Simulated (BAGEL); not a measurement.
# HF/3-21G (density fitting with cc-pvqz-jkfit) run of C2H8BN (SMILES BN(C)C)

What is the vertical ionisation energy of C2H8BN at HF/3-21G (density fitting with cc-pvqz-jkfit)? 

The calculation is run with BAGEL 1.2.2.

**1. The structure to begin with**

C2H8BN: 12 atoms, total charge 0, spin state singlet. SMILES: `BN(C)C`. The coordinates come from a PBE0-D4/def2-TZVP relaxation.

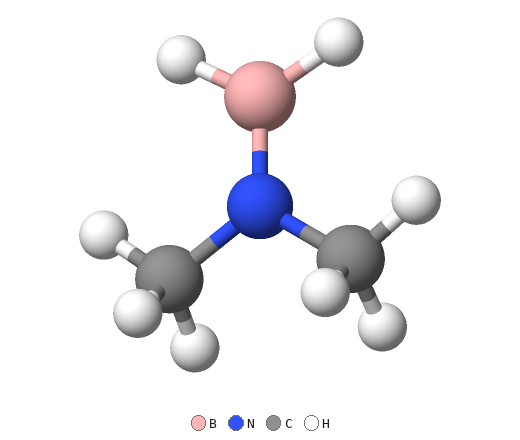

Viewed from a chosen angle; boron pink, nitrogen blue, carbon grey, hydrogen white.

**2. The energy at HF/3-21G (density fitting with cc-pvqz-jkfit)**

input.json reads:

```json
{ "bagel": [

{
  "title": "molecule",
  "basis": "3-21g",
  "df_basis": "cc-pvqz-jkfit",
  "angstrom": true,
  "geometry": [
    { "atom": "B", "xyz": [   -0.114400,    1.570600,    0.019700 ] },
    { "atom": "N", "xyz": [   -0.008500,    0.190000,    0.004900 ] },
    { "atom": "C", "xyz": [   -0.578000,   -0.663300,    1.022900 ] },
    { "atom": "C", "xyz": [    0.682700,   -0.544600,   -1.030100 ] },
    { "atom": "H", "xyz": [    0.389000,    2.200100,   -0.866100 ] },
    { "atom": "H", "xyz": [   -0.706400,    2.097000,    0.918000 ] },
    { "atom": "H", "xyz": [   -1.301000,   -1.362400,    0.586800 ] },
    { "atom": "H", "xyz": [   -1.083500,   -0.057600,    1.772800 ] },
    { "atom": "H", "xyz": [    0.201000,   -1.257500,    1.514800 ] },
    { "atom": "H", "xyz": [    0.002400,   -1.239300,   -1.536500 ] },
    { "atom": "H", "xyz": [    1.089600,    0.147000,   -1.765500 ] },
    { "atom": "H", "xyz": [    1.504000,   -1.135200,   -0.607700 ] }
  ]
},
{
  "title": "hf"
},
{
  "title": "print",
  "file": "orbitals.molden",
  "orbitals": true
}

]}
```

The run is started by

```sh
$ BAGEL_NUM_THREADS=1 BAGEL input.json > input.out
```

The program printed:

```text
* using 1 threads per process

  ===============================================================
  ===============================================================

  *** Geometry ***

  { "atom" : "B", "xyz" : [     -0.216185,      2.968004,      0.037228 ] },
  { "atom" : "N", "xyz" : [     -0.016063,      0.359048,      0.009260 ] },
  { "atom" : "C", "xyz" : [     -1.092262,     -1.253455,      1.933001 ] },
  { "atom" : "C", "xyz" : [      1.290116,     -1.029145,     -1.946607 ] },
  { "atom" : "H", "xyz" : [      0.735103,      4.157586,     -1.636692 ] },
  { "atom" : "H", "xyz" : [     -1.334903,      3.962756,      1.734769 ] },
  { "atom" : "H", "xyz" : [     -2.458534,     -2.574563,      1.108891 ] },
  { "atom" : "H", "xyz" : [     -2.047518,     -0.108848,      3.350106 ] },
  { "atom" : "H", "xyz" : [      0.379835,     -2.376331,      2.862557 ] },
  { "atom" : "H", "xyz" : [      0.004535,     -2.341938,     -2.903564 ] },
  { "atom" : "H", "xyz" : [      2.059046,      0.277790,     -3.336311 ] },
  { "atom" : "H", "xyz" : [      2.842148,     -2.145217,     -1.148387 ] },

  Number of auxiliary basis functions:      832

  Since a DF basis is specified, we compute 2- and 3-index integrals:
    o Being stored without compression. Storage requirement is 0.018 GB

  Number of basis functions:       52
  Number of electrons      :       32

    * METHOD: MOLECULE                             0.88

  *** RHF ***

  === Nuclear Repulsion ===
   121.9334609583

      * DIIS with orbital gradients will be used.

  === RHF iteration (3-21g) ===
      0       -158.59046684          0.01792312           0.08
      1       -158.65163348          0.00725212           0.08
      2       -158.66171294          0.00257095           0.08
      3       -158.66299317          0.00021990           0.08
      4       -158.66300739          0.00005545           0.08
      5       -158.66300848          0.00001000           0.07
      6       -158.66300853          0.00000356           0.07
      7       -158.66300854          0.00000131           0.08
      8       -158.66300854          0.00000028           0.08
      9       -158.66300854          0.00000014           0.07
     10       -158.66300854          0.00000003           0.07
     11       -158.66300854          0.00000001           0.07
    * SCF iteration converged.

    * Permanent dipole moment:
           (   -0.059922,     0.781561,     0.008391) a.u.

    * METHOD: HF                                   1.12

    * METHOD: PRINT                                0.01

  ===============================================================
```

Wall time 2.2 s (1 thread of Intel Xeon Platinum 8259CL at 2.50GHz (Skylake/Cascade Lake), shared host); peak memory 0.11 GiB.

**3. The doublet cation**

input.json reads:

```json
{ "bagel" : [

{
  "title" : "molecule",
  "basis" : "3-21g",
  "df_basis" : "cc-pvqz-jkfit",
  "angstrom" : "true",
  "geometry" : [
    { "atom" : "B", "xyz" : [   -0.114400,    1.570600,    0.019700 ] },
    { "atom" : "N", "xyz" : [   -0.008500,    0.190000,    0.004900 ] },
    { "atom" : "C", "xyz" : [   -0.578000,   -0.663300,    1.022900 ] },
    { "atom" : "C", "xyz" : [    0.682700,   -0.544600,   -1.030100 ] },
    { "atom" : "H", "xyz" : [    0.389000,    2.200100,   -0.866100 ] },
    { "atom" : "H", "xyz" : [   -0.706400,    2.097000,    0.918000 ] },
    { "atom" : "H", "xyz" : [   -1.301000,   -1.362400,    0.586800 ] },
    { "atom" : "H", "xyz" : [   -1.083500,   -0.057600,    1.772800 ] },
    { "atom" : "H", "xyz" : [    0.201000,   -1.257500,    1.514800 ] },
    { "atom" : "H", "xyz" : [    0.002400,   -1.239300,   -1.536500 ] },
    { "atom" : "H", "xyz" : [    1.089600,    0.147000,   -1.765500 ] },
    { "atom" : "H", "xyz" : [    1.504000,   -1.135200,   -0.607700 ] }
  ]
},
{ "title" : "uhf", "charge" : 1, "nopen" : 1 },
{ "title" : "print", "file" : "orbitals.molden", "orbitals" : "true" }

]}
```

The run is started by

```sh
$ BAGEL_NUM_THREADS=1 BAGEL input.json > input.out
```

The program printed:

```text
* using 1 threads per process

  ===============================================================
  ===============================================================

  *** Geometry ***

  { "atom" : "B", "xyz" : [     -0.216185,      2.968004,      0.037228 ] },
  { "atom" : "N", "xyz" : [     -0.016063,      0.359048,      0.009260 ] },
  { "atom" : "C", "xyz" : [     -1.092262,     -1.253455,      1.933001 ] },
  { "atom" : "C", "xyz" : [      1.290116,     -1.029145,     -1.946607 ] },
  { "atom" : "H", "xyz" : [      0.735103,      4.157586,     -1.636692 ] },
  { "atom" : "H", "xyz" : [     -1.334903,      3.962756,      1.734769 ] },
  { "atom" : "H", "xyz" : [     -2.458534,     -2.574563,      1.108891 ] },
  { "atom" : "H", "xyz" : [     -2.047518,     -0.108848,      3.350106 ] },
  { "atom" : "H", "xyz" : [      0.379835,     -2.376331,      2.862557 ] },
  { "atom" : "H", "xyz" : [      0.004535,     -2.341938,     -2.903564 ] },
  { "atom" : "H", "xyz" : [      2.059046,      0.277790,     -3.336311 ] },
  { "atom" : "H", "xyz" : [      2.842148,     -2.145217,     -1.148387 ] },

  Number of auxiliary basis functions:      832

  Since a DF basis is specified, we compute 2- and 3-index integrals:
    o Being stored without compression. Storage requirement is 0.018 GB

  Number of basis functions:       52
  Number of electrons      :       32

    * METHOD: MOLECULE                             0.89

  *** Open-shell HF ***

  === Nuclear Repulsion ===
   121.9334609583

      * DIIS with orbital gradients will be used.

  === UHF iteration (3-21g) ===
      0       -158.26405264          0.02832159           0.14
      1       -158.34041701          0.00846056           0.14
      2       -158.35108374          0.00389017           0.15
      3       -158.35473470          0.00194333           0.15
      4       -158.35567772          0.00074128           0.15
      5       -158.35590284          0.00008455           0.15
      6       -158.35591074          0.00002587           0.16
      7       -158.35591340          0.00001124           0.14
      8       -158.35591484          0.00000508           0.14
      9       -158.35591521          0.00000110           0.14
     10       -158.35591522          0.00000054           0.14
     11       -158.35591523          0.00000028           0.14
     12       -158.35591523          0.00000012           0.14
     13       -158.35591523          0.00000003           0.14
     14       -158.35591523          0.00000001           0.15
     15       -158.35591523          0.00000001           0.14
    * SCF iteration converged.

    * S^2 (UHF) is 0.7618

    * Permanent dipole moment:
           (   -0.034454,     0.450502,     0.004903) a.u.

    * METHOD: UHF                                  2.50

    * METHOD: PRINT                                0.01

  ===============================================================
```

It took 3.9 s on 1 thread of Intel Xeon Platinum 8259CL at 2.50GHz (Skylake/Cascade Lake), shared host; peak memory 0.11 GiB.

**4. Summary of results**

Level: HF/3-21G (density fitting with cc-pvqz-jkfit).

```
                                          quantity          value
                      singlet C2H8BN: total energy  -158.66301 Eh
                     singlet C2H8BN: dipole moment         1.99 D
                       singlet C2H8BN: HOMO energy      -10.29 eV
                       singlet C2H8BN: LUMO energy        4.59 eV
                     singlet C2H8BN: HOMO–LUMO gap       14.87 eV
                      doublet cation: total energy  -158.35592 Eh
                              doublet cation: ⟨S²⟩          0.762
vertical ionisation energy (to the doublet cation)       8.356 eV
```

In words: The vertical ionisation energy comes to 8.36 eV (806 kJ/mol). −ε(HOMO) before ionisation, 10.29 eV, is 1.93 eV above this ionisation energy.
